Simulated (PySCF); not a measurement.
# C₃H₉NOSi₂: what the fields show

The calculation's input:

```
{"job": {"kind": "nmr", "xc": "PBE0", "basis": "pcSseg-1"}, "charge": 0, "multiplicity": 1}
C      3.201369    -0.714556     0.427172
N      2.063671    -0.318514     0.802728
Si     0.688873    -0.136044    -0.269865
C     -0.830046    -0.987777     0.459303
C     -2.045271    -0.060174     0.229233
Si    -1.389616     1.718317     0.266420
O      0.187279     1.458527    -0.258505
H      4.030598    -0.815706     1.153014
H      3.460630    -0.983987    -0.620926
H      1.056543    -0.541560    -1.664839
H     -0.999998    -2.004630     0.070794
H     -0.624970    -1.094190     1.538863
H     -2.473522    -0.232787    -0.773407
H     -2.856407    -0.247794     0.950888
H     -2.097844     2.640446    -0.667921
H     -1.389969     2.317797     1.634679
```

Launched as:

```sh
OMP_NUM_THREADS=1 python probes_run.py task.json out
```

Geometry: PBE0-D3(BJ)/def2-SVP.

All numbers below come from PySCF, PBE0/pcSseg-1, SCF density, gas phase, non-relativistic.

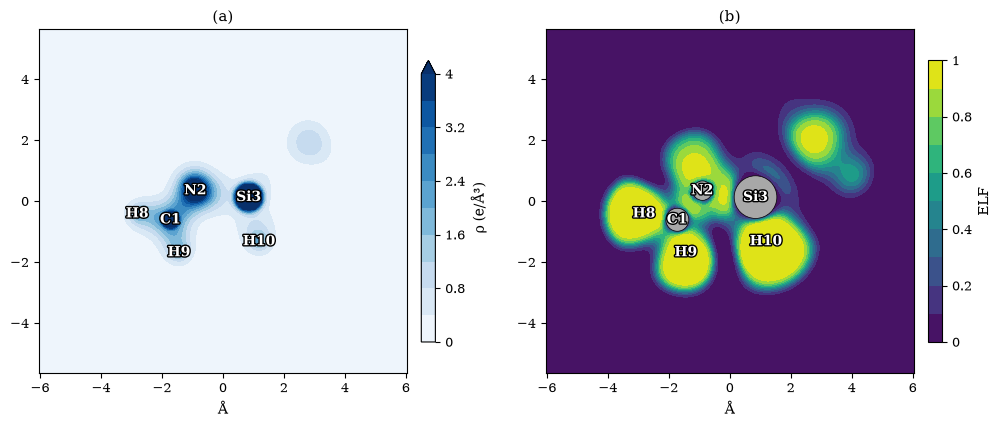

Figure 1. (a) total electron density; (b) electron localisation function on the plane of atoms N2, C1 and H8. Grey discs cover the atomic cores in the ELF map.

Q: Interpret the plot.

A:
- The section cuts through C, N, Si and H sites.
- C–N (1.26 Å): ρ at the midpoint is about 2.8 e/Å³; the ELF peaks at about 0.90 between the atoms: a short, multiple covalent bond.
- Si–N (1.75 Å): ρ at the midpoint is about 1.1 e/Å³; the ELF peaks at about 0.95 between the atoms: a polar covalent bond.
- C–H (1.11 Å): ρ at the midpoint is about 2 e/Å³; the ELF climbs to about 1 towards the hydrogen, as it does in any bond to H: a covalent bond by its length.
- Si–H (1.50 Å): the density is about 0.78 e/Å³ at the midpoint; the ELF climbs to about 1 towards the hydrogen.
- The ELF also peaks beside N2, away from the bonds: lone-pair regions.

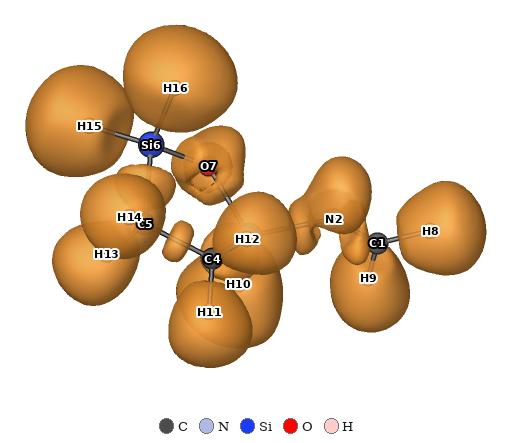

Figure 2. Isosurface of the ELF at 0.8 (orange), seen at a tilt. Only the valence region is drawn (cores and ρ < 0.01 e/Å³ removed).

Q: What do the ELF domains correspond to?

A: The ELF exceeds this value in one region between bonded C–C atoms (shared pairs), one region between bonded C–N atoms (shared pairs), two regions between bonded C–Si atoms (shared pairs), nine regions around hydrogen nuclei, one region on N in which the atom's valence shell and bonds are merged and one region wrapped around O (its lone pairs, merged into a ring or cap).


 C–C (1.55 Å): the ELF peaks at about 0.95 between the atoms (a shared electron pair).

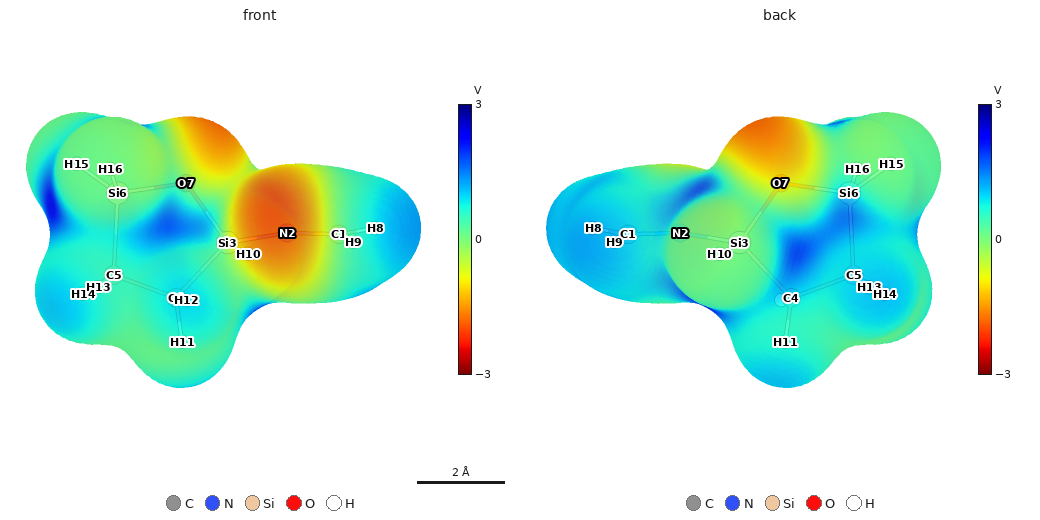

Figure 3. The electrostatic potential painted on the density surface at 0.004 e/bohr³, seen from the front and from behind; red is negative and blue positive.

Q: Which sites attract a positive test charge, and which a negative one?

A: A positive charge is drawn to the negative regions and a negative charge to the positive ones. The most negative region (about −1.9 V, or −44 kcal/mol for a unit charge) lies over N2, the most positive (about +2.1 V, or +48 kcal/mol for a unit charge) over Si3 and Si6. N2 is a likely acceptor of a hydrogen bond.

Q: How polar is the molecule by this calculation?

A: Its dipole moment is 1.95 D.

The PBE0/pcSseg-1 NMR shielding run behind this (16 atoms in its input) needed 60 s of wall time on one thread of Arm Neoverse N1, with a peak memory of 0.85 GiB. The host was shared with other jobs, which can slow a run.
